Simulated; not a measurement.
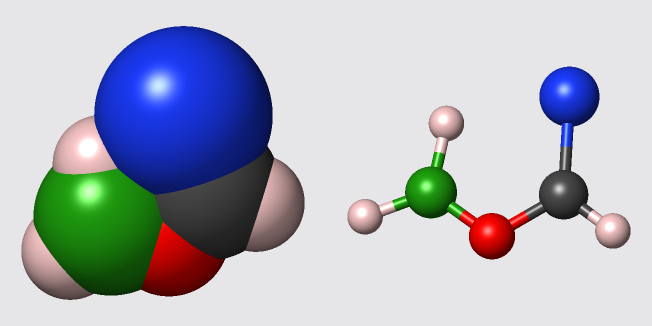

Both panels show the same species. Colours: boron green, oxygen red, carbon dark grey, silicon blue, hydrogen pink.

Give the formula.

Answer. CH₃BOSi, 7 atoms: 1 carbon, 3 hydrogen, 1 boron, 1 oxygen and 1 silicon.

How many bonds of each kind are drawn?

Answer. 2 B–H, 1 B–O, 1 C–O, 1 C–Si, 1 C–H. Sticks follow a distance rule.

How many sets of symmetry-equivalent atoms are there?

Answer. 7: 1 B, 1 O, 1 C, 1 Si, 1 H, 1 H, 1 H.

Give the symmetry (Schoenflies symbol).

Answer. Cs.

More results for the same structure follow; atom numbers are the same in all pictures, views and colours differ. The computed structure is the end point of a PBE0-D4/def2-TZVP optimisation. No frequency run is at hand to confirm it as a minimum.

Shape

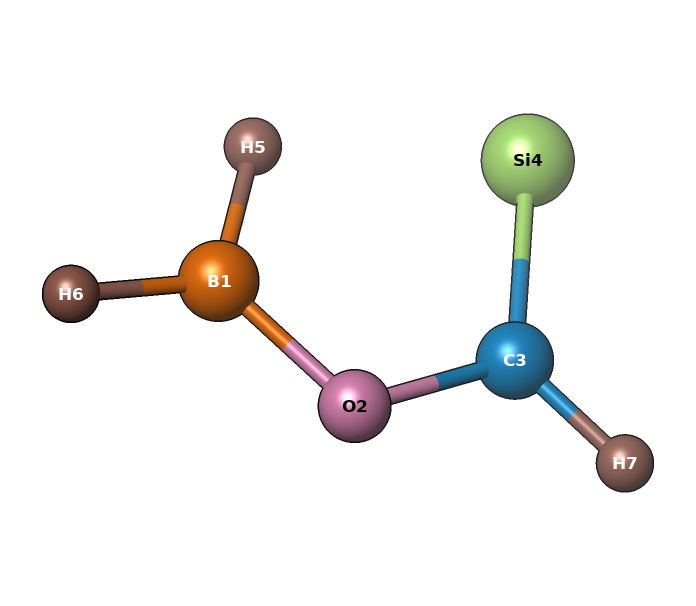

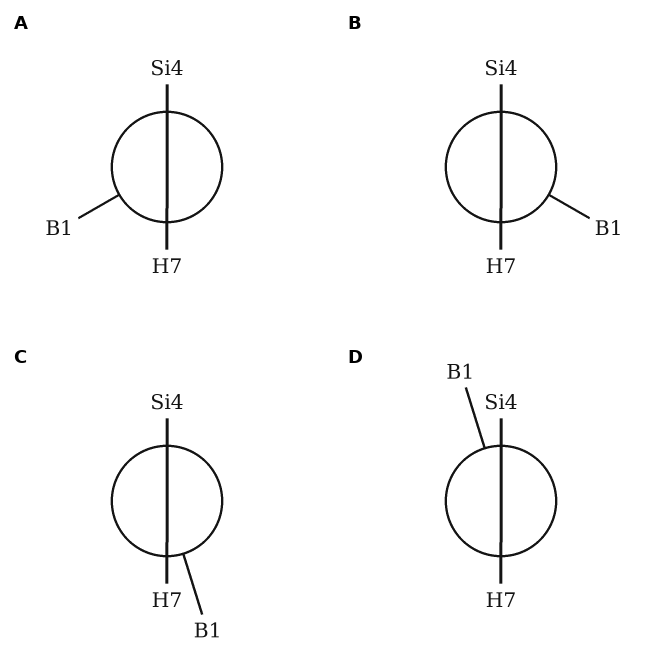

Depth is shown by fading: the farther an atom, the more it takes the colour of the background. Bonds that would overlap in a projection are set slightly apart. No frequency run is at hand to confirm it as a minimum.

Which Newman projection shows the view along C3–O2, with C3 in front?

Answer. D. The torsion angle Si4–C3–O2–B1 is 0°, synperiplanar (eclipsed).

Charges

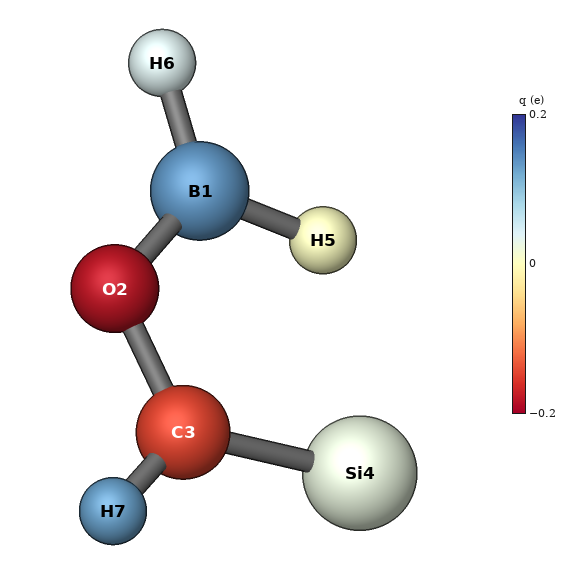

Atoms are coloured by their Mulliken charges. No frequency run is at hand to confirm it as a minimum. Level of theory: RKS PBE0-D4/def2-TZVP.

Give the Mulliken charges atom by atom.

```
atom  value (e)
  B1       0.13
  O2      −0.18
  C3      −0.14
 Si4       0.02
  H5       0.00
  H6       0.04
  H7       0.13
```

Electronic properties

No frequency run is at hand to confirm it as a minimum. Method: RKS PBE0-D4/def2-TZVPP.

Give the HOMO energy (Kohn–Sham orbital) at this level.

Answer. −6.05 eV.

Give the dispersion correction at this level.

Answer. −12.2 kJ/mol.

What is the LUMO energy (Kohn–Sham orbital)?

Answer. −2.41 eV.

Dipole moment

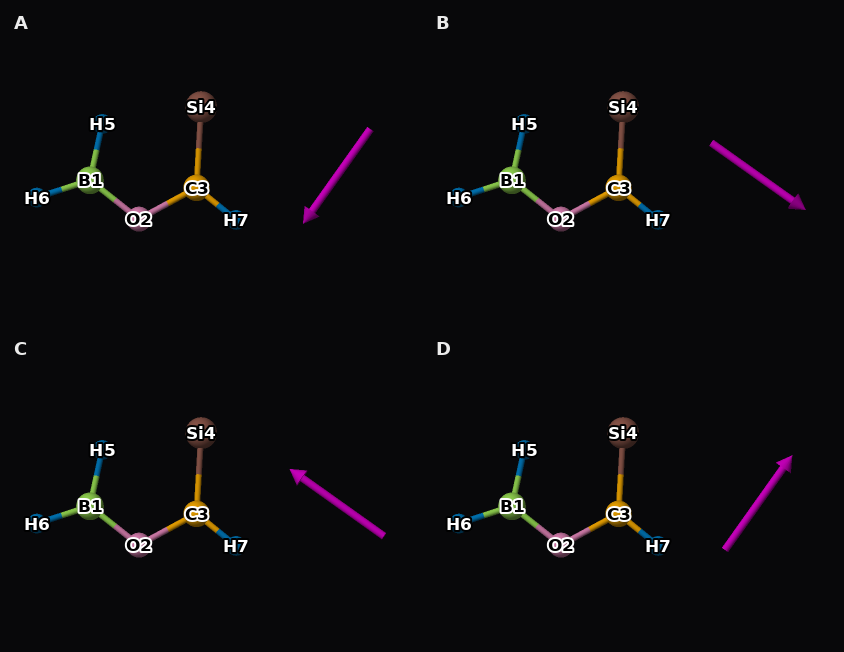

The same molecule four times, each with an arrow. No frequency run is at hand to confirm it as a minimum. Level of theory: RKS PBE0-D4/def2-TZVP.

Which arrow points along the dipole moment, from the negative to the positive end?

Answer. C. The dipole moment is 0.38 D; it points from the side of H7 to the side of H6 (the outermost atoms at the two ends).

Mulliken values depend strongly on the basis set and can even reverse the polarity of a bond.

Wall time of the runs with 7 atoms in the input: PBE0-D4/def2-TZVPP, 2.4 s; PBE0-D4/def2-TZVP, 24 s. They ran on 2 threads of Arm Neoverse V1. Launch command: `dft run in.yaml --threads 2 --pin off --events-out ev --progress --plain --max-ram 4352MiB`. This isn't a like-for-like benchmark. The hosts were shared, and the program was a development build.
